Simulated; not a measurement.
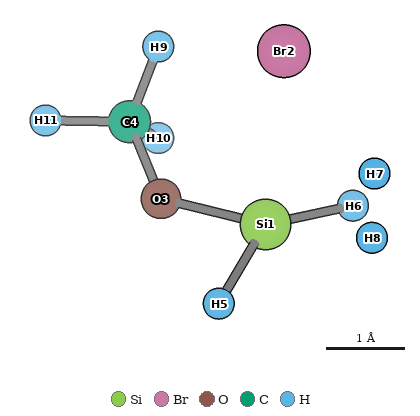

Figure 1. The input geometry (ball-and-stick view, seen at a tilt; atoms are numbered from 1 in the order of the input).

**CH7BrOSi: geometry relaxation**

System: CH7BrOSi.
Method: RKS PBE-D4/def2-SVP.

The input holds or restrains some coordinates. It belongs to a series of runs on one base structure; here: pulled along the bonds that form and break, towards end B. Figures and captions count atoms from 1; the log counts them from 0 in places.

### The program's output
```
The last accepted step is kept in [file] (removed where the run ends without a failure and the disk answers)
Engine: dft, x86_64-unknown-linux-gnu
Functional definition: PBE
  parameter kappa = 0.804
  parameter beta = 0.06672455060314922
  exchange = pbe_x(kappa = kappa, mu = beta*pi^2/3)
  correlation = pbe_c(beta = beta)
1248 factors; their error is unknown
mean field evaluation 1: about -81083.1551 eV, gradient 5.3e1 eV
mean field evaluation 2: about -81041.2081 eV, gradient 1.4e2 eV
mean field evaluation 4: about -81088.9002 eV, gradient 1.1e1 eV
mean field evaluation 8: about -81089.1602 eV, gradient 2.7e-1 eV
mean field evaluation 16: about -81089.0603 eV, gradient 1.4e-4 eV
mean field -81089.06030629 eV, -2979.9680021171 hartree, gradient 3.9e-5 eV, S^2 0.000000; 0 other end points of the search recorded, 0 dependent functions left out
the calculation of the forces begins
reference -81089.06034260 eV, -2979.9680034512 hartree; 35, 35 occupied and 78, 78 virtual orbitals, 1248 factors
relax step   1: F+E_penalty+E_count = -81089.30473202 eV  Δ(F+E_penalty+E_count) = +0.000e0 eV  max|allowed force component| = 2.494e0 eV/Å  E_restraint = 32.61121345 eV  max|allowed force component, restraints' pulls added| = 3.492e1 eV/Å  Δτ_max = 0.0000 Å  (27 SCF iters, accepted)
  distance Si 0 - H 7 = 1.8793 Å
  distance H 6 - Br 1 = 1.9974 Å
  distance Si 0 - Br 1 = 2.6982 Å
  distance H 6 - H 7 = 0.9744 Å
these checks for a lower state are left out or cut short: starts, cluster_reference, orbital_swaps, neighbouring_geometries, increment
1248 factors; their error is unknown
mean field -81088.14310559 eV, -2979.9342956128 hartree, gradient 2.0e-5 eV, S^2 0.000000; 0 other end points of the search recorded, 0 dependent functions left out
[... from here on the field's lines of each further geometry are left out, up to the last ...]
relax step   2: F+E_penalty+E_count = -81088.36545610 eV  Δ(F+E_penalty+E_count) = +9.393e-1 eV  max|allowed force component| = 1.830e0 eV/Å  E_restraint = 15.53796101 eV  max|allowed force component, restraints' pulls added| = 2.382e1 eV/Å  Δτ_max = 0.1919 Å  (35 SCF iters, accepted)
relax step   3: F+E_penalty+E_count = -81088.12970687 eV  Δ(F+E_penalty+E_count) = +2.357e-1 eV  max|allowed force component| = 2.205e0 eV/Å  E_restraint = 4.92104401 eV  max|allowed force component, restraints' pulls added| = 1.283e1 eV/Å  Δτ_max = 0.1949 Å  (34 SCF iters, accepted)
relax step   4: F+E_penalty+E_count = -81088.33572686 eV  Δ(F+E_penalty+E_count) = -2.060e-1 eV  max|allowed force component| = 1.725e0 eV/Å  E_restraint = 0.40749539 eV  max|allowed force component, restraints' pulls added| = 2.807e0 eV/Å  Δτ_max = 0.1945 Å  (34 SCF iters, accepted)
relax step   5: F+E_penalty+E_count = -81088.95317774 eV  Δ(F+E_penalty+E_count) = -6.175e-1 eV  max|allowed force component| = 1.552e0 eV/Å  E_restraint = 0.06503912 eV  max|allowed force component, restraints' pulls added| = 1.032e0 eV/Å  Δτ_max = 0.1973 Å  (29 SCF iters, accepted)
relax step   6: F+E_penalty+E_count = -81089.45620315 eV  Δ(F+E_penalty+E_count) = -5.030e-1 eV  max|allowed force component| = 1.389e0 eV/Å  E_restraint = 0.04412908 eV  max|allowed force component, restraints' pulls added| = 7.646e-1 eV/Å  Δτ_max = 0.1932 Å  (28 SCF iters, accepted)
relax step   7: F+E_penalty+E_count = -81089.89737030 eV  Δ(F+E_penalty+E_count) = -4.412e-1 eV  max|allowed force component| = 1.289e0 eV/Å  E_restraint = 0.05214523 eV  max|allowed force component, restraints' pulls added| = 5.687e-1 eV/Å  Δτ_max = 0.1951 Å  (26 SCF iters, accepted)
relax step   8: F+E_penalty+E_count = -81090.20946000 eV  Δ(F+E_penalty+E_count) = -3.121e-1 eV  max|allowed force component| = 1.242e0 eV/Å  E_restraint = 0.04163238 eV  max|allowed force component, restraints' pulls added| = 4.584e-1 eV/Å  Δτ_max = 0.2000 Å  (27 SCF iters, accepted)
relax step   9: F+E_penalty+E_count = -81090.37092035 eV  Δ(F+E_penalty+E_count) = -1.615e-1 eV  max|allowed force component| = 1.049e0 eV/Å  E_restraint = 0.03493449 eV  max|allowed force component, restraints' pulls added| = 2.047e-1 eV/Å  Δτ_max = 0.1998 Å  (28 SCF iters, accepted)
relax step  10: F+E_penalty+E_count = -81090.38040807 eV  Δ(F+E_penalty+E_count) = -9.488e-3 eV  max|allowed force component| = 1.001e0 eV/Å  E_restraint = 0.03486186 eV  max|allowed force component, restraints' pulls added| = 1.870e-1 eV/Å  Δτ_max = 0.0470 Å  (28 SCF iters, accepted)
relax step  11: F+E_penalty+E_count = -81090.41139378 eV  Δ(F+E_penalty+E_count) = -3.099e-2 eV  max|allowed force component| = 8.479e-1 eV/Å  E_restraint = 0.03412519 eV  max|allowed force component, restraints' pulls added| = 3.488e-1 eV/Å  Δτ_max = 0.1933 Å  (26 SCF iters, accepted)
relax step  12: F+E_penalty+E_count = -81090.42883023 eV  Δ(F+E_penalty+E_count) = -1.744e-2 eV  max|allowed force component| = 8.606e-1 eV/Å  E_restraint = 0.03397205 eV  max|allowed force component, restraints' pulls added| = 9.957e-2 eV/Å  Δτ_max = 0.1267 Å  (27 SCF iters, accepted)
relax step  13: F+E_penalty+E_count = -81090.43073130 eV  Δ(F+E_penalty+E_count) = -1.901e-3 eV  max|allowed force component| = 9.521e-1 eV/Å  E_restraint = 0.03489342 eV  max|allowed force component, restraints' pulls added| = 7.177e-1 eV/Å  Δτ_max = 0.1943 Å  (27 SCF iters, accepted)
relax step  14: F+E_penalty+E_count = -81090.45943189 eV  Δ(F+E_penalty+E_count) = -2.870e-2 eV  max|allowed force component| = 9.217e-1 eV/Å  E_restraint = 0.03323686 eV  max|allowed force component, restraints' pulls added| = 1.222e-1 eV/Å  Δτ_max = 0.2000 Å  (26 SCF iters, accepted)
relax step  15: F+E_penalty+E_count = -81090.47208659 eV  Δ(F+E_penalty+E_count) = -1.265e-2 eV  max|allowed force component| = 8.940e-1 eV/Å  E_restraint = 0.04571621 eV  max|allowed force component, restraints' pulls added| = 8.086e-1 eV/Å  Δτ_max = 0.1925 Å  (26 SCF iters, accepted)
the calculation of the forces begins
reference -81090.28096246 eV, -2980.0128604037 hartree; 35, 35 occupied and 78, 78 virtual orbitals, 1248 factors
relax step  16: F+E_penalty+E_count = -81090.49283255 eV  Δ(F+E_penalty+E_count) = -2.075e-2 eV  max|allowed force component| = 9.305e-1 eV/Å  E_restraint = 0.03043569 eV  max|allowed force component, restraints' pulls added| = 7.309e-2 eV/Å  Δτ_max = 0.1990 Å  (28 SCF iters, accepted)
  distance Si 0 - H 7 = 1.4548 Å
  distance H 6 - Br 1 = 1.4823 Å
  distance Si 0 - Br 1 = 3.6172 Å
  distance H 6 - H 7 = 1.9205 Å
1248 factors; their error is unknown
mean field evaluation 128: about -81090.2809 eV, gradient 9.4e-6 eV
```

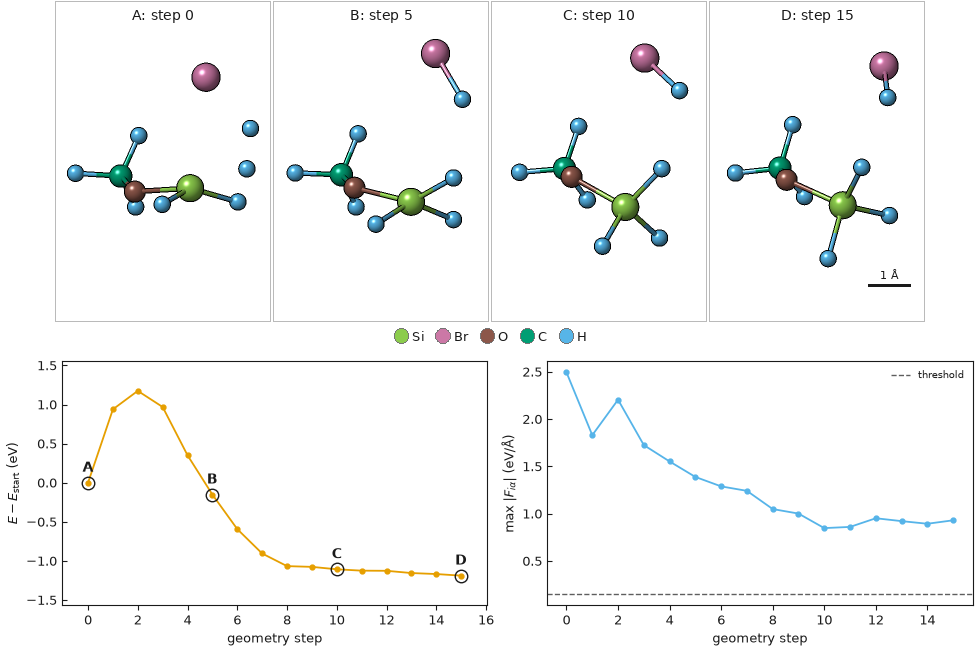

Figure 2. Frames of the restrained relaxation (ball-and-stick view, seen at a tilt) above the curves, on which the letters mark them (the first geometry is step 0 here and step 1 in the log).

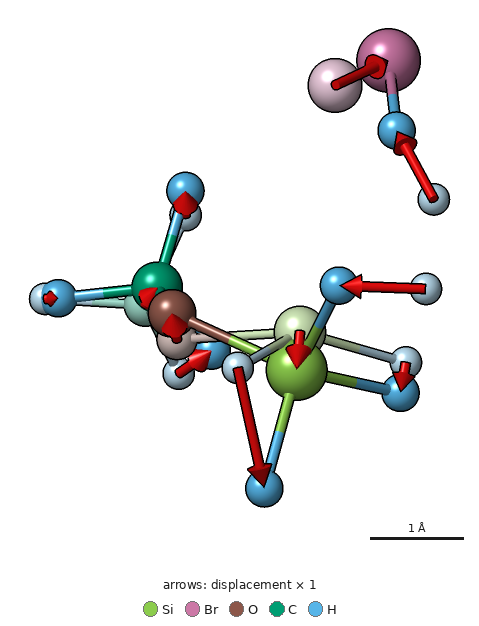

Figure 3. Start (faint) and end (solid) with the displacements as red arrows, at true length (ball-and-stick view, seen at a tilt). The two geometries are laid on each other by the best rigid fit. Over 15 geometry steps the energy falls by 1.188 eV. The largest force component goes from 2.5 to 0.93 eV/Å. The largest move after the best rigid fit is that of H5, 1.37 Å. By element the largest moves are H 1.37 Å, Br 0.98 Å, Si 0.46 Å, O 0.45 Å, C 0.36 Å. Among the contacts that change: Br2–H7 1.997 → 1.482 Å, Si1–H8 1.879 → 1.455 Å, Si1–H5 1.442 → 1.505 Å, Si1–O3 1.611 → 1.670 Å. New bonds form: Br2–H7 (2.00 → 1.48 Å), Si1–H8 (1.88 → 1.45 Å). Among the angles that change: H5–Si1–H6 141.8° → 109.5°, O3–Si1–H5 94.1° → 109.8°, Si1–O3–C4 135.2° → 127.7°. (Atoms are counted from 1 in the order of the input.)

```
mean field -81090.28092528 eV, -2980.0128590374 hartree, gradient 9.4e-6 eV, S^2 0.000000; 1 other end points of the search recorded, 0 dependent functions left out
the calculation of the forces begins
reference -81090.28096246 eV, -2980.0128604038 hartree; 35, 35 occupied and 78, 78 virtual orbitals, 1248 factors
Total energy: -81090.49286973 eV, -2980.0206478523 hartree
Atom 0 at    -0.976366     0.797919    -0.472143 Å, force    -0.630485    -0.908160    -0.075929 eV/Å
Atom 1 at     1.868470     1.246083     1.716574 Å, force    -0.327951     0.595845    -0.391511 eV/Å
Atom 2 at     0.058101    -0.435058    -0.915942 Å, force    -0.036115     0.036608    -0.038333 eV/Å
Atom 3 at     0.392688    -1.590954    -0.176723 Å, force     0.062090    -0.014447     0.048681 eV/Å
Atom 4 at    -2.080519     0.927743    -1.486709 Å, force     0.001858    -0.034970    -0.007946 eV/Å
Atom 5 at    -1.571375     0.558801     0.892631 Å, force     0.007091    -0.006313    -0.005037 eV/Å
Atom 6 at     1.108071     2.181199     0.853626 Å, force     0.440976    -0.585270     0.485995 eV/Å
Atom 7 at    -0.278414     2.074365    -0.470959 Å, force     0.532317     0.930484     0.016884 eV/Å
Atom 8 at     1.280915    -1.410292     0.471819 Å, force    -0.048606    -0.015952    -0.034329 eV/Å
Atom 9 at    -0.441114    -1.941389     0.473936 Å, force     0.003289     0.002451     0.005598 eV/Å
Atom 10 at     0.639443    -2.408415    -0.886111 Å, force    -0.004464    -0.000275    -0.004073 eV/Å
Dipole moment:    -0.117706    -0.034658     0.060190 e Å
```

### Trajectory as extended XYZ (Å, eV, eV/Å), 10 of the 16 frames kept, from step=1 to step=16
```
11
Properties=species:S:1:pos:R:3:forces:R:3 step=1 energy=-81089.30473
Si   -0.5880    0.7347   -0.2078    2.4938   0.7626   0.9319
Br    1.8164    1.4540    0.7830   -0.4308  -0.6662  -0.3392
O    -0.2342   -0.7387   -0.7558    0.1236  -1.3246  -0.8328
C     0.2326   -1.9283   -0.1805   -0.1658   0.4207  -0.0358
H    -0.7400    1.3010   -1.5254   -0.5575   0.8958  -0.6000
H    -1.2705    0.6120    1.0669   -0.7767   0.2027   0.6060
H     0.3006    2.7465    0.6369   -2.1078  -0.8674  -0.9007
H    -0.5899    2.5450    0.2966    1.0870   1.3984   0.7623
H     1.0126   -1.7166    0.5552    0.5067   0.0417   0.4385
H    -0.5864   -2.4618    0.3082   -0.4057  -0.4207   0.3159
H     0.6467   -2.5478   -0.9773    0.2331  -0.4432  -0.3462
11
Properties=species:S:1:pos:R:3:forces:R:3 step=3 energy=-81088.12971
Si   -0.8467    0.7809   -0.2739    1.5426  -0.0953   0.9389
Br    1.9884    1.6610    0.8965   -1.4398   1.1424  -0.1365
O    -0.2399   -0.7216   -0.7581    0.0749   0.4572  -0.0978
C     0.2298   -1.9188   -0.1792   -0.1766   0.4864  -0.0009
H    -0.7595    1.3188   -1.5683   -0.8228   0.3288  -2.2051
H    -1.2966    0.6047    1.0874   -1.1706  -0.8101   0.8730
H     0.6668    2.6702    0.7350    0.9338  -1.6155  -0.1336
H    -0.8193    2.3391    0.1665    0.9065   0.4434   0.4184
H     1.0191   -1.7157    0.5617    0.2631  -0.0079   0.2524
H    -0.5912   -2.4669    0.3125   -0.1878  -0.1959   0.2049
H     0.6491   -2.5515   -0.9801    0.0766  -0.1335  -0.1134
11
Properties=species:S:1:pos:R:3:forces:R:3 step=4 energy=-81088.33573
Si   -0.9767    0.8070   -0.3034    1.7253  -1.4320   0.3791
Br    2.0987    1.7914    0.9685   -0.8260   0.6021  -0.0848
O    -0.2372   -0.6915   -0.7531   -0.0787   0.7156   0.0243
C     0.2249   -1.9002   -0.1772   -0.1282   0.5100   0.0583
H    -0.8111    1.3034   -1.6519   -1.0615  -0.1137  -1.5464
H    -1.3569    0.5514    1.1048   -1.2517  -0.8283   0.2988
H     0.8500    2.6252    0.7829    0.7333  -0.7433   0.0357
H    -0.8673    2.2386    0.1240    0.8990   1.2079   0.6018
H     1.0234   -1.7158    0.5678    0.1096  -0.0094   0.1308
H    -0.5944   -2.4644    0.3168   -0.0869   0.0044   0.1076
H     0.6464   -2.5450   -0.9790   -0.0343   0.0868  -0.0051
11
Properties=species:S:1:pos:R:3:forces:R:3 step=6 energy=-81089.45620
Si   -0.9197    0.8058   -0.3075   -0.6234  -1.3887  -0.5597
Br    2.2671    1.8558    1.0488   -0.5412   0.3853  -0.0567
O    -0.1582   -0.6252   -0.7545    0.5670   0.1680   0.0131
C     0.2404   -1.8406   -0.1560    0.0122   0.1529   0.0417
H    -1.1574    1.2071   -1.7649   -0.7646  -0.1861   0.4186
H    -1.6552    0.3934    0.9841   -0.4754  -0.0478  -0.6831
H     1.0145    2.6177    0.8354    0.6075  -0.4694   0.0739
H    -0.7082    2.1796    0.1487    1.1999   1.0463   0.5898
H     1.0424   -1.7026    0.5993    0.0412   0.0281   0.0606
H    -0.6058   -2.3896    0.3255   -0.0078   0.2149   0.0218
H     0.6401   -2.5015   -0.9588   -0.0153   0.0966   0.0799
11
Properties=species:S:1:pos:R:3:forces:R:3 step=8 energy=-81090.20946
Si   -0.9199    0.7476   -0.3509   -1.2417  -0.8746  -0.6349
Br    2.2811    1.7537    1.0441   -0.4139   0.5346   0.0464
O     0.0414   -0.5357   -0.8006    0.4584   0.0372   0.0728
C     0.2780   -1.7608   -0.1382   -0.0521   0.0940   0.0705
H    -1.4966    1.1381   -1.6901   -0.2899  -0.0356   0.2081
H    -1.8562    0.2651    0.7495   -0.0839  -0.0279  -0.3166
H     1.1283    2.6716    0.9286    0.6873  -0.5791   0.0573
H    -0.5119    2.0416    0.1714    0.8164   0.7712   0.4242
H     1.0989   -1.6765    0.6078   -0.0125   0.0203   0.0724
H    -0.6430   -2.1399    0.3797    0.2429   0.0363  -0.0948
H     0.5998   -2.5048   -0.9012   -0.1108   0.0237   0.0944
11
Properties=species:S:1:pos:R:3:forces:R:3 step=9 energy=-81090.37092
Si   -0.9516    0.7348   -0.3948   -0.8495  -1.0493  -0.6369
Br    2.2611    1.6499    1.0238   -0.3480   0.6365   0.1355
O     0.1474   -0.4703   -0.7992   -0.1051   0.2047   0.1277
C     0.3102   -1.6980   -0.1148    0.1957   0.0955  -0.0553
H    -1.6616    1.1360   -1.6620    0.0238  -0.0372   0.0327
H    -1.9533    0.1767    0.5989    0.0889   0.0335  -0.0548
H     1.1700    2.6478    0.9996    0.7202  -0.6477   0.0200
H    -0.4138    1.9649    0.1567    0.3990   0.7521   0.3681
H     1.1679   -1.6560    0.5980   -0.0556   0.0240  -0.0482
H    -0.5977   -1.9912    0.4553   -0.0693  -0.0323   0.0602
H     0.5212   -2.4947   -0.8614    0.0000   0.0201   0.0509
11
Properties=species:S:1:pos:R:3:forces:R:3 step=11 energy=-81090.41139
Si   -1.0146    0.7491   -0.4235   -0.8479  -0.7395  -0.4243
Br    2.2306    1.4154    1.0612   -0.3551   0.7422   0.1126
O     0.0940   -0.4292   -0.8091    0.1818  -0.2332  -0.0319
C     0.3493   -1.6236   -0.0968   -0.0116  -0.0021  -0.0470
H    -1.7380    1.1251   -1.6894   -0.0026  -0.0203   0.0524
H    -1.9797    0.2085    0.6084   -0.0059   0.0294  -0.0391
H     1.2131    2.4908    0.9710    0.6931  -0.7562   0.0481
H    -0.4284    1.9690    0.1050    0.3429   0.8446   0.3270
H     1.2006   -1.5088    0.6136   -0.0330   0.0658  -0.0342
H    -0.5388   -1.9720    0.4810    0.0210   0.0309   0.0227
H     0.6117   -2.4244   -0.8215    0.0173   0.0384   0.0135
11
Properties=species:S:1:pos:R:3:forces:R:3 step=13 energy=-81090.43073
Si   -1.0435    0.7730   -0.4518   -0.8170  -0.8838  -0.3809
Br    2.1452    1.1682    1.2464   -0.4095   0.9521  -0.0624
O     0.0215   -0.4390   -0.8818    0.1136  -0.0877   0.0565
C     0.3883   -1.5620   -0.1018   -0.0443  -0.0471  -0.0203
H    -1.8698    1.0891   -1.6695    0.0248  -0.0168   0.0315
H    -1.9364    0.3003    0.6734    0.0363   0.0221  -0.0173
H     1.2359    2.3018    0.9090    0.6629  -0.8747   0.2245
H    -0.4253    2.0245   -0.0407    0.4792   0.8577   0.2629
H     1.2350   -1.3312    0.5855   -0.0697  -0.0048  -0.0678
H    -0.4598   -1.9459    0.5138    0.0308   0.0408  -0.0130
H     0.7088   -2.3789   -0.7826   -0.0070   0.0424  -0.0138
11
Properties=species:S:1:pos:R:3:forces:R:3 step=14 energy=-81090.45943
Si   -1.0155    0.7807   -0.4662   -0.7048  -0.9217  -0.2425
Br    2.0686    1.1839    1.3887   -0.3406   0.7485  -0.0966
O     0.0329   -0.4440   -0.9085    0.0175   0.0036   0.0334
C     0.3843   -1.5710   -0.1295   -0.0174  -0.0071  -0.0197
H    -1.9565    1.0161   -1.6161   -0.0063  -0.0151   0.0239
H    -1.7854    0.3843    0.7741    0.0235   0.0312  -0.0472
H     1.1702    2.2713    0.9343    0.5413  -0.7004   0.2467
H    -0.3586    2.0549   -0.2130    0.4871   0.8744   0.1518
H     1.2297   -1.3464    0.5578    0.0141  -0.0105  -0.0330
H    -0.4646   -1.9410    0.4907   -0.0133  -0.0012  -0.0131
H     0.6949   -2.3887   -0.8123   -0.0011  -0.0017  -0.0037
11
Properties=species:S:1:pos:R:3:forces:R:3 step=16 energy=-81090.49283
Si   -0.9764    0.7979   -0.4721   -0.6305  -0.9082  -0.0759
Br    1.8685    1.2461    1.7166   -0.3280   0.5958  -0.3915
O     0.0581   -0.4351   -0.9159   -0.0361   0.0366  -0.0383
C     0.3927   -1.5910   -0.1767    0.0621  -0.0144   0.0487
H    -2.0805    0.9277   -1.4867    0.0019  -0.0350  -0.0079
H    -1.5714    0.5588    0.8926    0.0071  -0.0063  -0.0050
H     1.1081    2.1812    0.8536    0.4410  -0.5853   0.4860
H    -0.2784    2.0744   -0.4710    0.5323   0.9305   0.0169
H     1.2809   -1.4103    0.4718   -0.0486  -0.0160  -0.0343
H    -0.4411   -1.9414    0.4739    0.0033   0.0025   0.0056
H     0.6394   -2.4084   -0.8861   -0.0045  -0.0003  -0.0041
```

The run was set up as follows.

### The input
```yaml
crystal:
  periodic: [false, false, false]
  atoms:
    - { symbol: Si, position_ang: [-0.588, 0.7347, -0.2078] }
    - { symbol: Br, position_ang: [1.8164, 1.454, 0.783] }
    - { symbol: O, position_ang: [-0.2342, -0.7387, -0.7558] }
    - { symbol: C, position_ang: [0.2326, -1.9283, -0.1805] }
    - { symbol: H, position_ang: [-0.74, 1.301, -1.5254] }
    - { symbol: H, position_ang: [-1.2705, 0.612, 1.0669] }
    - { symbol: H, position_ang: [0.3006, 2.7465, 0.6369] }
    - { symbol: H, position_ang: [-0.5899, 2.545, 0.2966] }
    - { symbol: H, position_ang: [1.0126, -1.7166, 0.5552] }
    - { symbol: H, position_ang: [-0.5864, -2.4618, 0.3082] }
    - { symbol: H, position_ang: [0.6467, -2.5478, -0.9773] }
basis:
  gaussian: { orbitals: def2-SVP }
hamiltonian:
  xc: pbe
  dispersion: d4
relax:
  f_tol: 0.15
  max_steps: 25
  restrain:
    - { distance: [0, 7], at: 1.42, k: 30.0 }
    - { distance: [6, 1], at: 1.51, k: 30.0 }
    - { distance: [0, 1], at: 3.61, k: 30.0 }
    - { distance: [6, 7], at: 1.92, k: 30.0 }
```

Launch command:
```bash
dft run input.yaml --threads 2 --pin off --max-ram 3072MiB --backend cpu --events-out ev --progress --plain --runs-dir out
```

### Key numbers

```csv
quantity,value
outcome,converged under the restraints of the input
total energy,−81090.4929 eV
mean-field energy,−81090.2810 eV
"largest force (length of the vector) at the end, held atoms and coordinates included",1.108 eV/Å
hardware,"2 threads of AMD EPYC (Zen 3), 16 GiB of memory available, shared host"
wall time,25 s (CPU time 48 s)
peak memory,0.17 GiB
```
